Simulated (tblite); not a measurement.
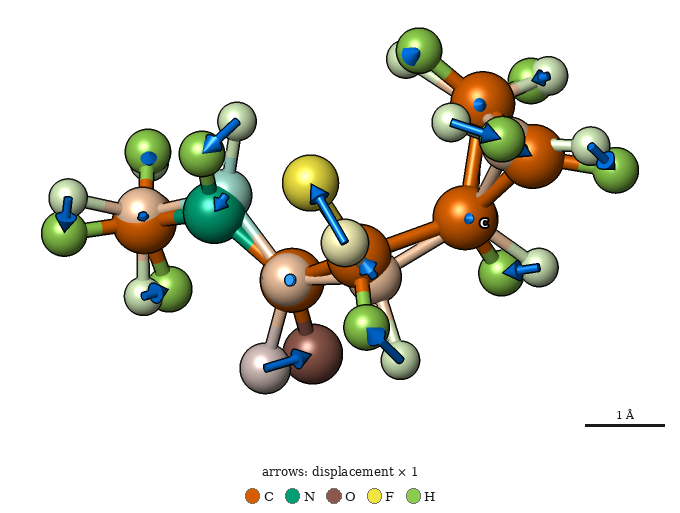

This is a relaxation of C6H10FNO. The starting structure is drawn faded, the final one solid; blue arrows show the displacements, at their true length. The two geometries are superimposed by the best rigid fit.

The picture is a ball-and-stick view, seen at a tilt.

Level of theory: GFN2-xTB geometry optimisation, gas phase (tblite). 

### What did the optimiser do to the structure, and how much energy did it gain?

The F atom moves most after the best rigid fit: 0.93 Å. By element the largest moves are F 0.93 Å, H 0.84 Å, O 0.71 Å, C 0.37 Å, N 0.28 Å. Some distances before and after: C–C 1.443 → 1.533 Å, C–N 1.427 → 1.342 Å, C–O 1.285 → 1.213 Å, C–H 1.137 → 1.082 Å. Among the angles between lasting bonds that change: N–C–C 128.1° → 114.7°, N–C–O 113.9° → 124.6°, C–C–C 118.4° → 109.0°. Among other motions, torsion angles change about C–C by about 45°, C–C by about 35°. Over 123 geometry steps the energy falls by 124.6 kJ/mol.

The GFN2-xTB geometry optimisation behind this (19 atoms in its input) took 0.62 s of wall time on one thread of Arm Neoverse V2, with a peak memory of 0.18 GiB. The host was shared, so the time is rough.
